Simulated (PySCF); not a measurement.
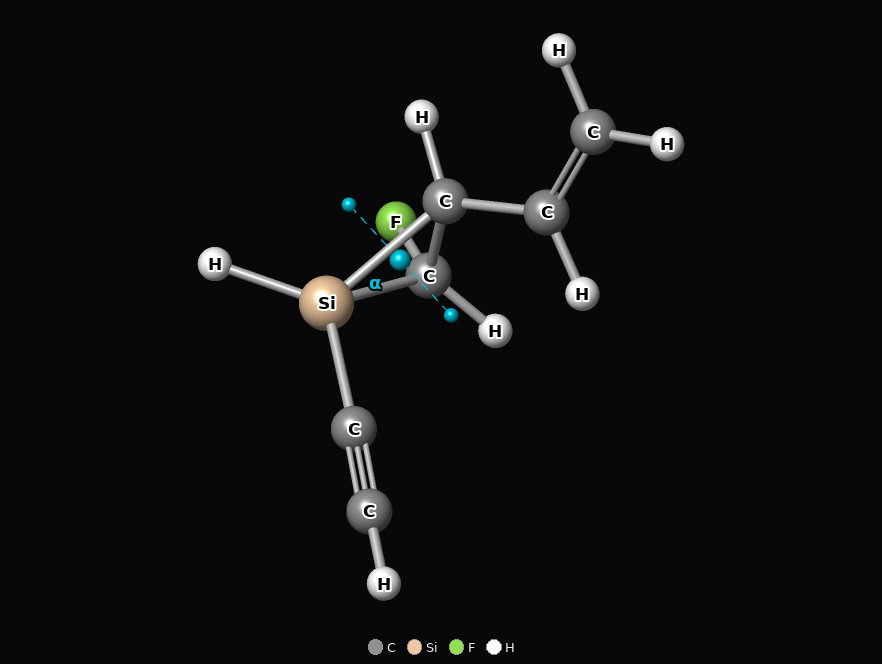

The small points mark where nucleus-independent chemical shifts (NICS) were computed: at the centre of each lettered ring and 1 Å above and below it. Computed geometry: GFN2-xTB optimisation. No frequency run is at hand to confirm it as a minimum. Properties computed with GIAO PBE0/pcSseg-1 NMR shielding, non-relativistic, gas phase (PySCF 2.14.0).

Give NICS(0), NICS(1) and the out-of-plane component NICS(1)zz for each ring (means of the two sides).

```tsv
ring	members	NICS(0)	NICS(1)	NICS(1)zz
α	C2Si	−21.3	−7.1	−14.0
```

Values in ppm.

The geometry is semi-empirical. Around Si such bond lengths and angles can be off by a tenth of an ångström or more and by several degrees, and values that hang on the shape move with them.

Time and hardware: the PBE0/pcSseg-1 NMR shielding run behind this (15 atoms in its input) took 33 s of wall time on one thread of Arm Neoverse V2, with a peak memory of 0.81 GiB. The host was shared with other jobs.
